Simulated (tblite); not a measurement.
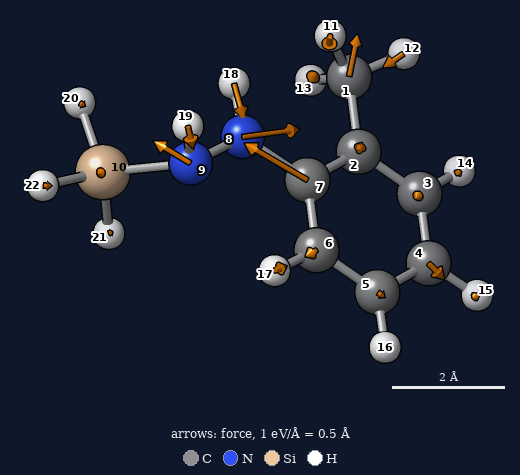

Starting geometry of C₇H₁₂N₂Si with the computed forces as orange arrows. Style: ball-and-stick. Shown at a tilt.

These are results of tblite 0.8.0, GFN2-xTB geometry optimisation, gas phase, not measurements. 

Is this structure relaxed? If not, where do the atoms go?

Answer. It isn't relaxed: the largest force vector, on C7, is 2.85 eV/Å. The final displacements have little in common with the starting forces (cosine between the two patterns 0.20). The energy falls by 0.584 eV in 152 geometry steps. The largest move after the best rigid fit is that of H20, 0.85 Å. By element the largest moves are H 0.85 Å, N 0.45 Å, Si 0.39 Å, C 0.29 Å. Some distances before and after: C7–N8 1.446 → 1.390 Å, N9–Si10 1.783 → 1.729 Å, N8–H18 1.046 → 1.012 Å, C1–H11 1.124 → 1.090 Å. Among the angles between lasting bonds that change: N8–N9–Si10 108.3° → 122.5°, H20–Si10–H22 104.3° → 114.2°, N9–Si10–H20 113.2° → 104.1°. Groups turn about C1–C2 by about 20°.

The GFN2-xTB geometry optimisation behind this (22 atoms in its input) needed 1.5 s on one thread of Arm Neoverse V1, with a peak memory of 0.18 GiB. The host was shared with other jobs, which can slow a run.
